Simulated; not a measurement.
CH8SSn: several calculations on one system

## 1. Relaxation

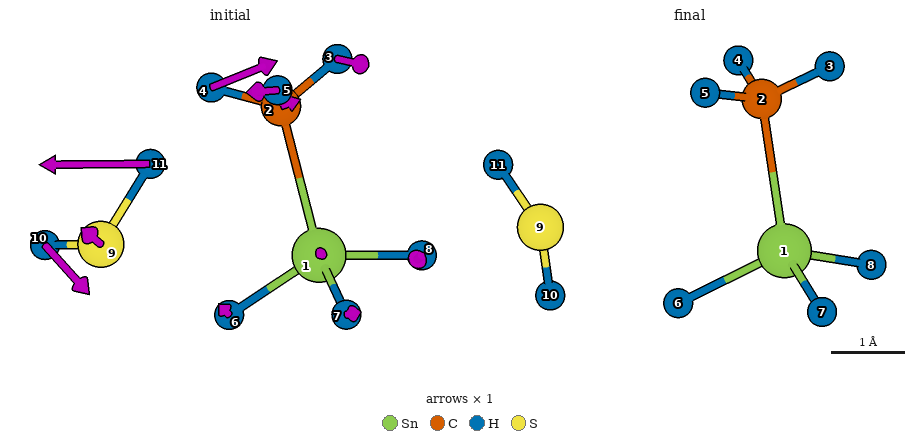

The structure of CH₈SSn before (left) and after (right) a relaxation, at one scale. The purple arrows give the displacements, at their true length.

The picture is a ball-and-stick view, seen at a tilt.

The run was meant to prepare an end point of a later path (reaction) calculation, from a guessed geometry; whether the relaxed structure still is that end point isn't judged here.

The calculation used an electronic-structure code, RKS PBE/def2-SVP.

Input file:
```yaml
crystal:
  periodic: [false, false, false]
  atoms:
    - { symbol: Sn, position_ang: [-0.133575, -0.131711, 0.132412] }
    - { symbol: C, position_ang: [-0.170163, -0.116626, 2.29266] }
    - { symbol: H, position_ang: [-0.851026, -0.916049, 2.646497] }
    - { symbol: H, position_ang: [0.834155, -0.320112, 2.711592] }
    - { symbol: H, position_ang: [-0.555139, 0.844179, 2.6856] }
    - { symbol: H, position_ang: [1.469464, -0.350894, -0.470666] }
    - { symbol: H, position_ang: [-0.849278, 1.297092, -0.517658] }
    - { symbol: H, position_ang: [-1.078076, -1.494021, -0.391084] }
    - { symbol: S, position_ang: [1.873729, 2.644333, 1.374237] }
    - { symbol: H, position_ang: [2.98308, 1.855882, 1.386401] }
    - { symbol: H, position_ang: [1.200129, 1.749328, 2.187308] }
basis:
  gaussian: { orbitals: def2-SVP }
hamiltonian:
  xc: pbe
relax:
  f_tol: 0.03
  max_steps: 50
output:
  orbitals: {}
```

Command:
```bash
dft run input.yaml --threads 2 --pin off --max-ram 3072MiB --backend cpu --events-out ev --progress --plain --runs-dir out
```

Describe what moved and what it gained.

Answer. Over 28 accepted moves (34 points after the start) the energy falls by 0.140 eV. The largest force component goes from 0.49 to 0.024 eV/Å. The line search rejected the trial steps at points 5, 8, 11, 16, 19, 27 of the run, counted from 0. The forces were under the threshold at step 6 (counted from 0), but the run went on from there. The largest move after the best rigid fit is that of H11, 1.55 Å. Largest moves by element: H 1.55 Å, S 0.52 Å, C 0.32 Å, Sn 0.18 Å. Near-neighbour distances that change, for instance: S9–H11 1.384 → 1.362 Å, Sn1–H6 1.727 → 1.735 Å, Sn1–C2 2.161 → 2.169 Å, Sn1–H8 1.738 → 1.733 Å. Bond angles that change, for instance: C2–Sn1–H8 107.3° → 110.5°, Sn1–C2–H5 111.5° → 108.5°, H6–Sn1–H7 111.0° → 108.6°. Among other motions, groups turn about Sn1–C2 by about 55°.

## 2. Relaxation

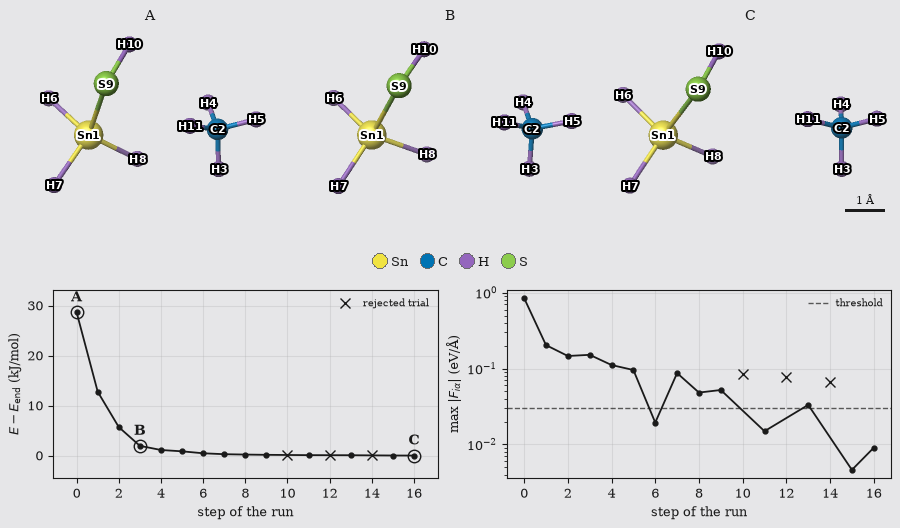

Frames of a relaxation of CH$_{8}$SSn, marked on the history of the run. The picture is a ball-and-stick view, seen from a free direction.

The run was meant to prepare an end point of a later path (reaction) calculation, from a guessed geometry; whether the relaxed structure still is that end point isn't judged here.

The calculation used an electronic-structure code, RKS PBE/def2-SVP. (no spin polarisation; force threshold 0.03 eV/Å; at most 50 steps)

**Describe the path.**

The energy falls by 28.6 kJ/mol in 13 accepted moves (16 points after the start). The largest force component goes from 0.85 to 0.009 eV/Å. The line search rejected the trial steps at points 10, 12, 14 of the run, counted from 0. The forces were under the threshold at step 6 (counted from 0), but the run went on from there. The largest move after the best rigid fit is that of H4, 0.86 Å. By element the largest moves are H 0.86 Å, Sn 0.66 Å, C 0.63 Å, S 0.26 Å. Some distances before and after: Sn1–H8 1.715 → 1.729 Å, Sn1–S9 2.445 → 2.455 Å, Sn1–H7 1.729 → 1.723 Å, Sn1–H6 1.734 → 1.729 Å. Among the angles between lasting bonds that change: H8–Sn1–S9 121.3° → 109.9°, H7–Sn1–S9 100.9° → 104.1°, H6–Sn1–S9 106.3° → 109.5°. The run took 35 s on 2 threads of Arm Neoverse V1 (shared host), peak memory 0.13 GiB. From step 0 to 3: Sn1 moves most (0.44 Å), energy −26.7 kJ/mol. From step 3 to 16: H4 moves most (0.47 Å), energy −1.94 kJ/mol.

```tsv
step	E − E(0), kJ/mol	largest force component, eV/Å	note
0	0.00	0.8485	
1	-15.87	0.2039	
2	-22.94	0.1464	
3	-26.68	0.1517	
4	-27.51	0.1113	
5	-27.78	0.0956	
6	-28.17	0.0194	
7	-28.35	0.0871	
8	-28.43	0.0482	
9	-28.48	0.0521	
10	-28.44	0.0848	rejected
11	-28.54	0.0149	
12	-28.45	0.0781	rejected
13	-28.56	0.0332	
14	-28.52	0.0669	rejected
15	-28.61	0.0046	
16	-28.63	0.0090
```

Limits of the set-up: the start holds two separate molecules, 2.3 Å apart at their closest, whose relative position is a soft coordinate and is computed without a dispersion correction.

## 3. Path

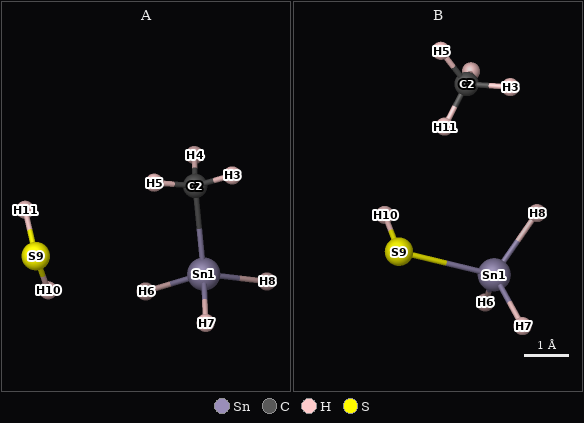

The two relaxed end points of a path for CH₈SSn, made up at the start of CH$_{6}$Sn and H₂S. The picture is a ball-and-stick view, seen at a tilt.

All numbers below come from an electronic-structure code, RKS PBE/def2-SVP.

Run with 5 movable images; climbing image; force threshold 0.05 eV/Å; iteration limit 60.

Start:
```xyz
11

Sn   -0.1216   -0.3323    0.1485
C    -0.4236   -0.3132    2.2958
H    -1.5039   -0.3935    2.5223
H     0.1104   -1.1627    2.7630
H    -0.0320    0.6410    2.6969
H     1.5671   -0.1936   -0.2240
H    -0.9616    0.9807   -0.6011
H    -0.6991   -1.8173   -0.5327
S     1.8874    3.0576    1.7265
H     2.3247    2.3384    0.6555
H     2.5755    2.2563    2.5867
```

End:
```xyz
11

Sn    0.5282    0.5286   -1.0403
C    -0.1061    0.0453    3.5621
H    -1.1427   -0.2588    3.3230
H     0.5587   -0.8365    3.4938
H    -0.0702    0.4516    4.5905
H     1.8019   -0.1180   -2.0144
H    -0.6637    1.3125   -2.0068
H    -0.1705   -0.7120   -0.0599
S     1.4167    2.3205    0.3833
H     2.3458    1.5070    0.9608
H     0.2251    0.8212    2.8452
```

Predict the minimum-energy path and its barrier.

Answer. The energy climbs by 1.60 eV to image 3 and then falls by 2.45 eV, so the end point sits at −0.85 eV. Breaking: S9–H11 (1.36 → 1.72 at the top → 3.12 Å), Sn1–C2 (2.17 → 2.47 at the top → 4.67 Å). Forming: C2–H11 (3.96 → 1.41 at the top → 1.11 Å), Sn1–S9 (4.24 → 2.87 at the top → 2.45 Å). The band converged in 15 iterations. The largest component of the band force went from 21 to 0.023 eV/Å. The climbing image converged on the top of the path. Its vibrational analysis gives one imaginary mode (1273i cm⁻¹), as a transition state must have.

Energies of the converged images:

| image | path (Å) | E (eV) |
| --- | --- | --- |
| 0 | 0.00 | 0.000 |
| 1 | 1.43 | 0.013 |
| 2 | 2.87 | 0.167 |
| 3 | 4.30 | 1.602 |
| 4 | 5.54 | -0.210 |
| 5 | 6.78 | -0.795 |
| 6 | 8.02 | -0.845 |

The geometry at the top of the path:

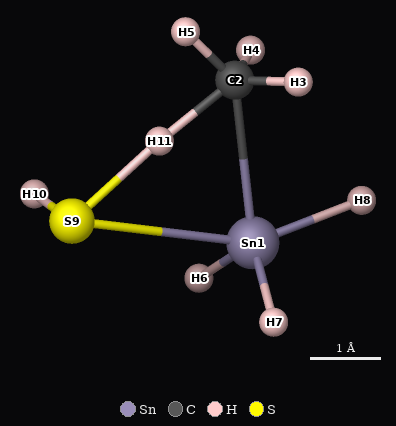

Limits of the set-up: the start holds two separate molecules, 2.8 Å apart at their closest, whose relative position is a soft coordinate and is computed without a dispersion correction.

Cost: 2.6 min on 2 threads of Arm Neoverse V1, with other jobs on the host, peak memory 0.14 GiB.
